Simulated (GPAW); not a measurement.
# 1T-HgBr2 monolayer in an electric field, part 2 of 2

Aim: the dipole that a field along the normal induces in 1T-HgBr2 monolayer.

GPAW 26.7.0; GPAW, PAW setups; layer in a repeated cell with vacuum, relaxation of atoms and in-plane cell (the session's first sound run).

So far. Step 8 (Field on): The dipole is now 0.0388 e Å, against -3.1e-4 in the run without a field.

### Step 9. Field on

Level of this step: GPAW, PAW setups; slab in vacuum (GPAW).

File run.py:

```python
import json
import numpy as np
from ase import Atoms
from gpaw import GPAW, PW
from gpaw.external import ConstantElectricField

slab = Atoms(
    ['Br', 'Hg', 'Br'],
    positions=[
        [2.07273, 1.19669, 7.00000],
        [-0.00000, -0.00000, 8.58559],
        [0.00000, 2.39339, 10.17117]],
    cell=[[4.14546, -0.0, 0.0], [-2.07273, 3.59007, 0.0], [0.0, 0.0, 17.1712]],
    pbc=[True, True, False])

slab.calc = GPAW(mode=PW(400), xc='PBE', kpts={'size': (9, 9, 1), 'gamma': True},
                 occupations={'name': 'fermi-dirac', 'width': 0.05}, nbands='160%',
                 convergence={'density': 1e-05}, maxiter=200,
                 poissonsolver={'dipolelayer': 'xy'},
                 external=ConstantElectricField(0.2, [0, 0, 1]),
                 symmetry={'tolerance': 1e-3}, txt='slab.txt')
result = {}
energy = slab.get_potential_energy()
fermi = slab.calc.get_fermi_level()
v = slab.calc.get_electrostatic_potential().mean((0, 1)) - fermi
n = slab.calc.get_pseudo_density().mean((0, 1))
L = slab.cell[2, 2]
z = np.arange(len(v)) * L / len(v)
low, high = slab.positions[:, 2].min(), slab.positions[:, 2].max()
below, above = np.interp([low - 4.8, high + 4.8], z, v)
slopes = [np.interp(x, z, np.gradient(v, z)) for x in (low - 4.8, high + 4.8)]
eps = np.array([[slab.calc.get_eigenvalues(k, s) for k in range(len(slab.calc.get_ibz_k_points()))]
                for s in range(slab.calc.get_number_of_spins())]) - fermi
top, bottom = eps[eps < 0].max(), eps[eps > 0].min()
dipole = slab.get_dipole_moment()[2]
print(f'energy {energy:.4f} eV, Fermi level {fermi:.4f} eV, dipole {dipole:.5f} e A')
print(f'potential 4.8 A off the faces, from the Fermi level: lower {below:.4f} eV, upper {above:.4f} eV')
print(f'slope of the potential there: lower {slopes[0]:.5f}, upper {slopes[1]:.5f} eV/A')
print(f'nearest levels on the mesh: {top:.4f} and {bottom:.4f} eV')
print('magnetic moment', round(slab.get_magnetic_moment(), 3))
result.update(energy=energy, fermi=fermi, dipole=dipole, below=below, above=above, slopes=slopes, edges=[top, bottom],
              z=z.tolist(), v=v.tolist(), n=n.tolist(), positions=slab.positions.tolist(),
              forces=slab.get_forces(apply_constraint=False).tolist(), moments=slab.get_magnetic_moments().tolist())
json.dump(result, open('result.json', 'w'))
```

Started as:

```console
$ OMP_NUM_THREADS=1 OPENBLAS_NUM_THREADS=1 python run.py
```

The program printed:

```text
energy -5.4938 eV, Fermi level -2.8809 eV, dipole 0.07765 e A
potential 4.8 A off the faces, from the Fermi level: lower 6.4131 eV, upper 5.4690 eV
slope of the potential there: lower -0.00008, upper 0.00005 eV/A
nearest levels on the mesh: -1.1114 and 1.0000 eV
magnetic moment 0.0
```

Run time: 3.1 min. Hardware: 1 thread of Arm Neoverse N1, shared host; peak memory 0.3 GiB.

Table of electrostatic potential energy of an electron (without an applied field's), less the Fermi level, planar mean by z:

```
z (Å)  electrostatic potential energy of an electron (without an applied field's), less the Fermi level, planar mean (eV)
    0                                                                                                                5.94
    1                                                                                                                6.41
    2                                                                                                                6.41
    3                                                                                                                6.41
    4                                                                                                                6.41
    5                                                                                                                6.34
    6                                                                                                                4.73
    7                                                                                                               -8.62
    8                                                                                                               -3.05
    9                                                                                                               -5.59
   10                                                                                                               -8.24
   11                                                                                                                2.74
   12                                                                                                                5.36
   13                                                                                                                5.46
   14                                                                                                                5.47
   15                                                                                                                5.47
   16                                                                                                                5.47
   17                                                                                                                5.71
```

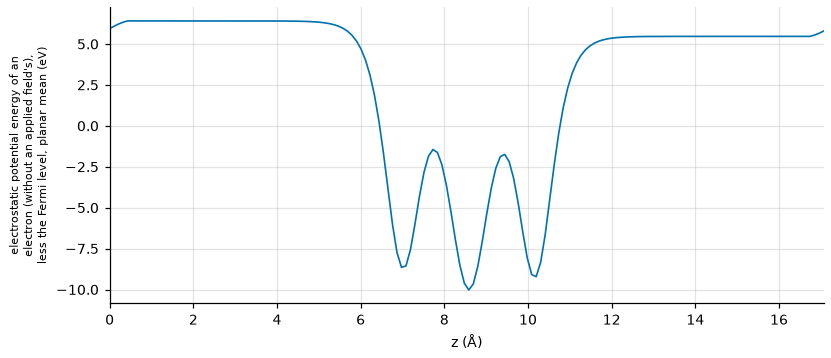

Electrostatic potential energy of an electron (without an applied field's), less the Fermi level, planar mean, plotted against z.

The dipole is now 0.0777 e Å, against -3.1e-4 in the run without a field.

### Step 10. Field on

Changes to run.py since step 9:

```diff
@@ -19,3 +19,3 @@
                  poissonsolver={'dipolelayer': 'xy'},
-                 external=ConstantElectricField(0.2, [0, 0, 1]),
+                 external=ConstantElectricField(0.3, [0, 0, 1]),
                  symmetry={'tolerance': 1e-3}, txt='slab.txt')
```

The program printed:

```text
energy -5.5036 eV, Fermi level -2.8828 eV, dipole 0.11650 e A
potential 4.8 A off the faces, from the Fermi level: lower 6.6521 eV, upper 5.2356 eV
slope of the potential there: lower -0.00010, upper 0.00005 eV/A
nearest levels on the mesh: -1.1092 and 0.9992 eV
magnetic moment 0.0
```

It took 2.9 min on 1 thread; peak memory 0.3 GiB.

Electrostatic potential energy of an electron (without an applied field's), less the Fermi level, planar mean against z:

```csv
z (Å),"electrostatic potential energy of an electron (without an applied field's), less the Fermi level, planar mean (eV)"
0,5.94
1,6.65
2,6.65
3,6.65
4,6.65
5,6.57
6,4.95
7,-8.48
8,-3.00
9,-5.63
10,-8.36
11,2.54
12,5.13
13,5.23
14,5.24
15,5.24
16,5.24
17,5.60
```

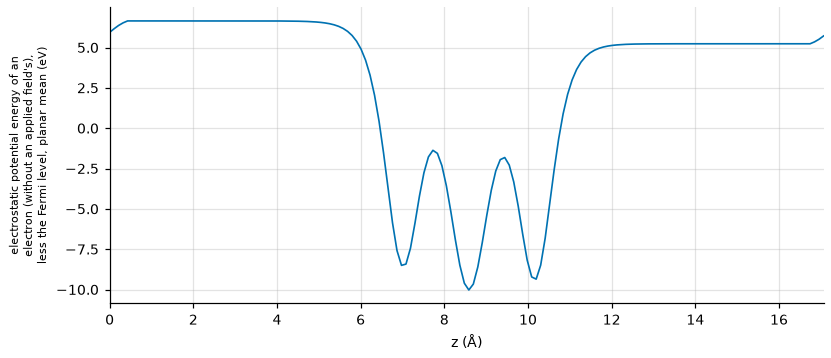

Electrostatic potential energy of an electron (without an applied field's), less the Fermi level, planar mean against z.

The dipole is now 0.116 e Å, against -3.1e-4 in the run without a field.

### Step 11. The series

The members are put on one axis.

This step: induced dipole against applied field (GPAW 26.7.0).

The dipole along the normal by field:

```csv
field (V/Å),dipole along the normal (e·Å)
-0.200,-0.0776
-0.100,-0.0388
-0.050,-0.0194
0.000,-3.1e-4
0.050,0.0194
0.100,0.0388
0.200,0.0777
0.300,0.116
```

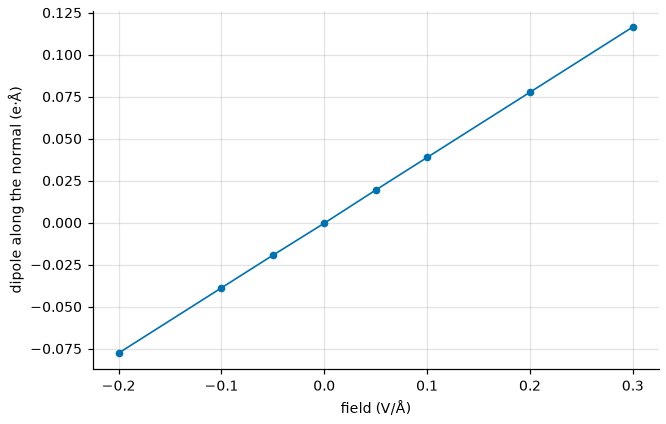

Dipole along the normal against field.

### Step 12. Summary of results

```yaml
work_function_both_faces_fermi_level_placed_in_the_gap_by_the_smearing: 5.92 eV
ionisation_energy_from_the_upper_face_highest_filled_level_on_the_mesh: 7.05 eV
electron_affinity_from_the_upper_face_lowest_empty_kohn_sham_level_on_the_mesh: 4.94 eV
dipole_along_the_normal: -3.1e-4 e Å
induced_dipole_per_field: 0.388 e Å per V/Å
out_of_plane_polarisability_per_area_alpha_eps_0_a: 4.72 Å
```

In words: The field induces 0.388 e Å per V/Å, a polarisable thickness α/(ε0 A) of 4.72 Å beside 3.17 Å between the outermost nuclei. A perfect conductor would give the distance between its two image planes; a dielectric of thickness t gives t(1 - 1/ε). The levels nearest the Fermi level on the mesh lie 2.11 eV apart, so the slab is gapped there: the smearing puts the Fermi level inside the gap, and from either face the ionisation energy is the work function plus 1.1 eV. Both are Kohn-Sham levels on the mesh, and semilocal gaps are too small, so the affinity tends to come out too large and the ionisation energy too small. The induced dipole is linear in the field over this range. The starting lattice was a guess from atomic radii; the relaxation moved it by 20 %. With elements this heavy, spin-orbit coupling can move band edges by tenths of an eV. The small printed dipole stands for a step of 3.8 meV from the lower to the upper face, and the probes find 3.7 meV; values this small are near the numerical noise of both. The layer's cell and atoms come from the relaxation; spin-orbit coupling and temperature are left out.

[Logs are printed without paths, hosts, clocks, repeated set-up lines and the standing remarks that a program may print on its own settings, such as how far it seeks lower states.]

[Hosts, paths, dates, database ids (printed as entryN), source tags and the programs' standing remarks are cut or masked in the printed files.]
